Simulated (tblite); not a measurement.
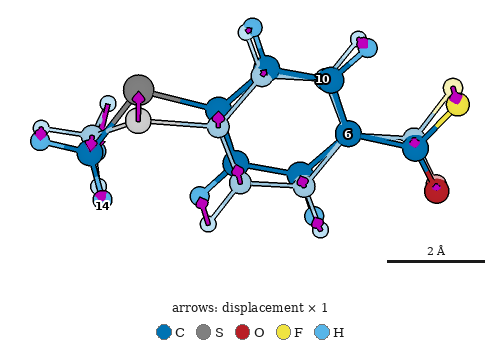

A relaxation of C$_{8}$H$_{7}$FOS. The starting structure is drawn faded, the final one solid; purple arrows show the displacements, at their true length. The two geometries are superimposed by the best rigid fit.

The picture is a ball-and-stick view, seen at a tilt.

Method: tblite, GFN2-xTB geometry optimisation, gas phase. 

> What did the optimiser do to the structure, and how much energy did it gain?

Over 117 geometry steps the energy falls by 5.55 kcal/mol. The largest move after the best rigid fit is that of an H atom, 1.02 Å. Largest moves by element: H 1.02 Å, S 0.81 Å, F 0.60 Å, C 0.59 Å, O 0.17 Å. Some distances before and after: C–F 1.345 → 1.373 Å, C–O 1.214 → 1.187 Å, C–C 1.418 → 1.394 Å, C–C 1.396 → 1.374 Å. Among the angles between lasting bonds that change: C–C–F 117.5° → 112.3°, C–C–O 124.2° → 129.3°, S–C–C 119.7° → 116.2°. Groups turn about C–S by about 55°.

Run time: the GFN2-xTB geometry optimisation behind this (18 atoms in its input) needed 0.83 s (wall time) on one thread of Intel Xeon 6975P-C, with a peak memory of 0.18 GiB. The host was shared with other jobs.
